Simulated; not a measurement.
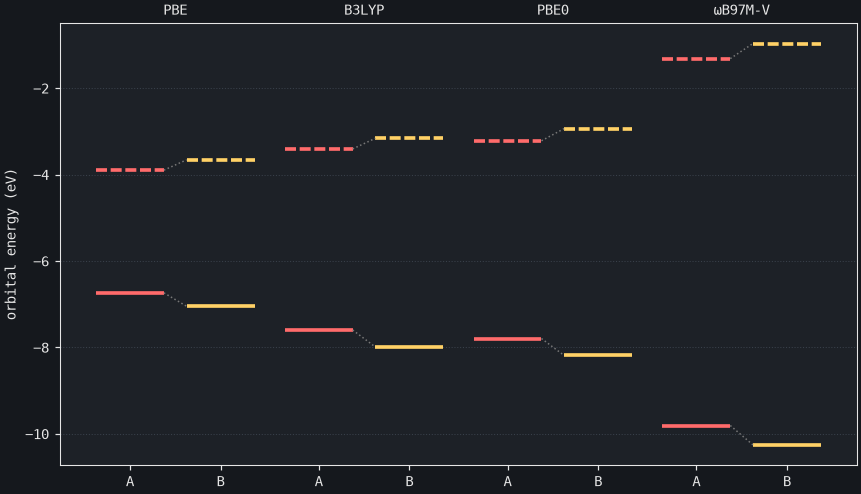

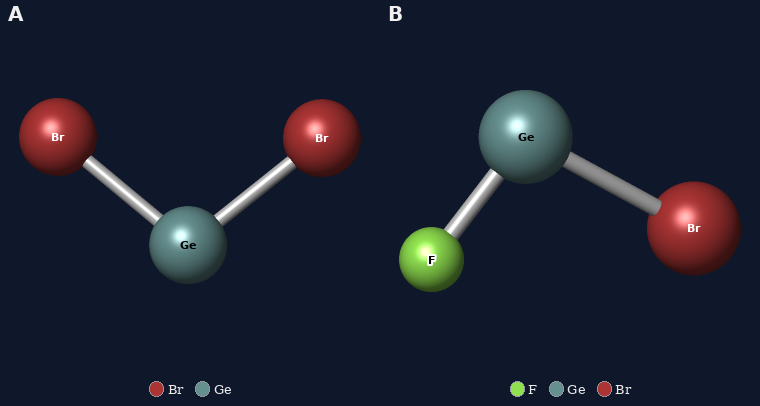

One change: A, GeBr₂ (SMILES [Br][Ge][Br]), becomes B, GeBrF (SMILES [F][Ge][Br]). Br on Ge is replaced by F. HOMO (solid) and LUMO (dashed) computed in def2-TZVPP at PBE0-D4/def2-TZVP geometries, both minima by their frequencies, gas phase.

Question: What does the change do to HOMO and LUMO?

Answer: PBE: the HOMO falls by 0.31 eV, the LUMO rises by 0.24 eV, and the separation goes from 2.84 to 3.39 eV. B3LYP: the HOMO falls by 0.39 eV, the LUMO rises by 0.25 eV, and the separation goes from 4.19 to 4.83 eV. PBE0: the HOMO falls by 0.39 eV, the LUMO rises by 0.28 eV, and the separation goes from 4.58 to 5.25 eV. ωB97M-V: the HOMO falls by 0.45 eV, the LUMO rises by 0.35 eV, and the separation goes from 8.49 to 9.29 eV.

Question: Do the functionals agree on the effect?

Answer: They agree on the direction for both levels; the HOMO shift lies between −0.45 and −0.31 eV and the LUMO shift between 0.24 and 0.35 eV, while the separations themselves differ by up to 5.9 eV between functionals.
